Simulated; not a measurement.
# Abstraction of H: HNCO + GeH2Br → NCO + GeH3Br

Species: HNCO `N=C=O`, singlet; GeH2Br `[GeH2][Br]`, doublet; NCO (nco radical) `[N]=C=O`, doublet; GeH3Br `[GeH3][Br]`, singlet. A radical takes H: the energy is the difference in strength between the N–H bond broken and the Ge–H bond made.

Shapes, held fixed at every level: PBE0-D4/def2-TZVP. Programs: an electronic-structure code. The zero-point and thermal change to 298 K, harmonic and unscaled (PBE0-D4/def2-TZVP), is -6.4 kJ/mol.

```csv
level,kind,ΔH(298 K) (kJ/mol),less CCSD(T)/def2-TZVPP,core time (sum over the molecules)
MP2/def2-TZVPP,perturbation theory,+149.2,+45.1,–
HF/def2-SVP,Hartree–Fock,+74.3,-29.8,–
PBE-D4/def2-TZVPP,GGA,+127.6,+23.5,33 s
r2SCAN-D4/def2-TZVPP,meta-GGA,+117.5,+13.4,59 s
PBE0-D4/def2-TZVPP,global hybrid,+121.9,+17.8,17 s
r2SCAN0-D4/def2-TZVPP,global hybrid,+115.8,+11.7,46 s
wB97X-V/def2-TZVPP,range-separated hybrid,+104.6,+0.5,53 s
CCSD(T)/def2-TZVPP,coupled cluster or CI,+104.1,0.0,95 s
```

The highest level, CCSD(T)/def2-TZVPP, gives ΔH(298 K) = +104.1 kJ/mol; the levels span +74.3 to +149.2. The column of differences is taken from that level and isn't an error. No measured value is set beside it here. Spin contamination: NCO (⟨S²⟩ up to 0.84). Open shells run unrestricted. Relativity is left out for Br, Ge. Outer-core shells of Br, Ge are correlated in most correlated rows, in sets that cover them unevenly. Core time is wall time times threads, on shared x86 and Arm servers, and rough.

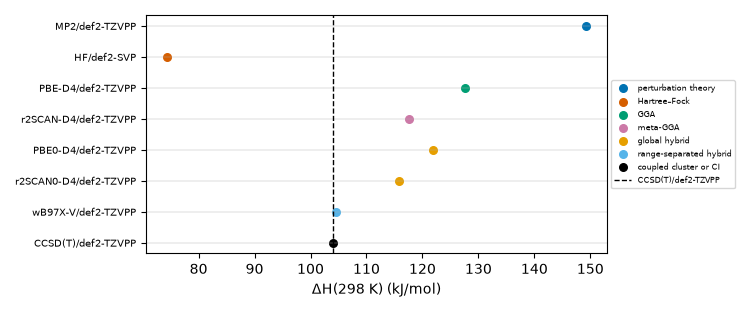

The values of the table, level by level.

Cost: 32 timed runs behind this (inputs of 3 to 5 atoms) took 0.55 to 29 s of wall time each (median 3.2 s), on 2 to 4 threads of Arm Neoverse V2 (where recorded). Of these: CCSD(T)/def2-SVP single point (4 runs), 0.55 to 4.6 s each; PBE0-D4/def2-TZVP vibrational analysis (4 runs), 13 to 29 s each. The times give a sense of scale, and aren't a controlled comparison. Some hosts were shared with other jobs. The program was a development build.
